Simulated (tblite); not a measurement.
Frequency calculation of C₂H₂F₃O₂ (charge +1)

- system: C₂H₂F₃O₂, charge +1
- method: GFN2-xTB harmonic vibrations, gas phase (tblite 0.8.0)

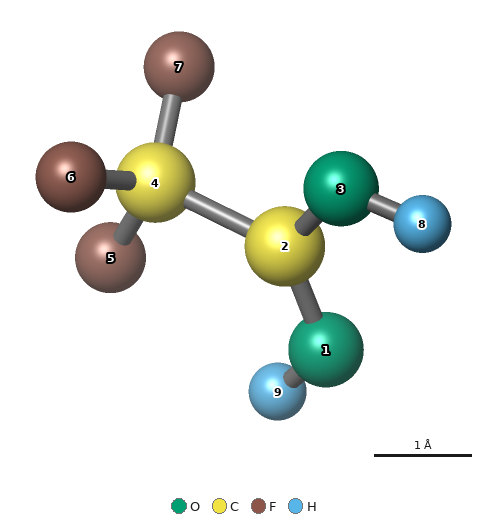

The input geometry (ball-and-stick view, seen at a tilt; atoms are numbered from 1 in the order of the input).

The input:
```
{"job": {"kind": "ir", "xc": "GFN2-xTB", "basis": "xTB"}, "charge": 1, "multiplicity": 1}
O      0.609214     0.866407    -1.450646
C      0.471762     0.028001    -0.515475
O      1.283900    -0.892267    -0.288767
C     -0.781980     0.100767     0.453095
F     -1.519197     1.133167     0.051529
F     -1.481145    -1.007147     0.361151
F     -0.380261     0.296904     1.687934
H      2.085292    -0.989095    -0.861205
H     -0.064704     1.575574    -1.586306
```

The first line tells a small driver script what to run in tblite; the rest is the geometry in Å.

Run on 1 CPU thread, shared host.

Command:
```bash
OMP_NUM_THREADS=1 python <driver script> task.json out
```

The program's output:
```
mode    cm-1     km/mol
  1      37.1      1.46
  2     186.2      0.00
  3     193.3      4.11
  4     346.3     25.55
  5     384.9      7.97
  6     439.3      9.70
  7     538.2      4.31
  8     584.3     64.00
  9     680.7      1.85
 10     707.0    134.60
 11     734.6     45.57
 12     785.0    329.85
 13    1033.1    172.43
 14    1036.5    206.73
 15    1081.5    342.80
 16    1130.4    143.46
 17    1157.7    352.40
 18    1418.6    147.51
 19    1635.9    540.31
 20    3137.0    402.87
 21    3161.5    200.06
ZPE 122.073  H(298)-E 142.230  G(298)-E 40.806 kJ/mol  S 340.18 J/(mol K)
```

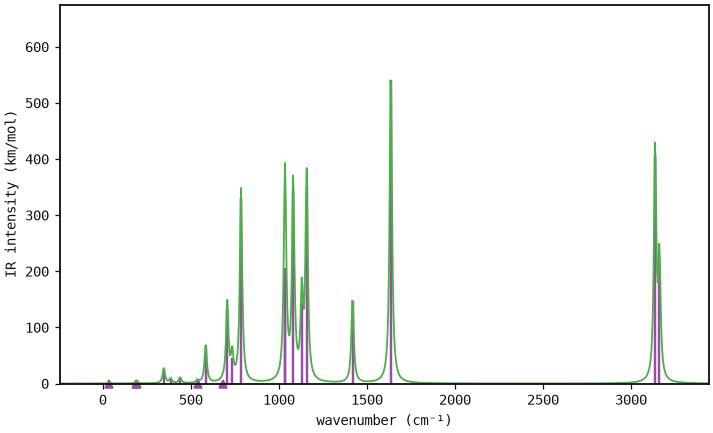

Harmonic infrared spectrum, unscaled: sticks (degenerate modes added up, dark ones marked on the axis) with a Lorentzian envelope of 16 cm⁻¹ full width, scaled to the tallest stick. 21 modes from 37 to 3162 cm⁻¹, none imaginary. The strongest line is at 1636 cm⁻¹ (540 km/mol).

Key numbers:

- outcome: converged
- total energy: −737.8027 eV
- zero-point energy: 29.1760 kcal/mol
- peak memory: 0.5 GiB

Run time: the GFN2-xTB harmonic vibrations run behind this (9 atoms in its input) needed 0.19 s (wall time) on one thread of Arm Neoverse V1. The machine was shared with other jobs, which can slow a run.
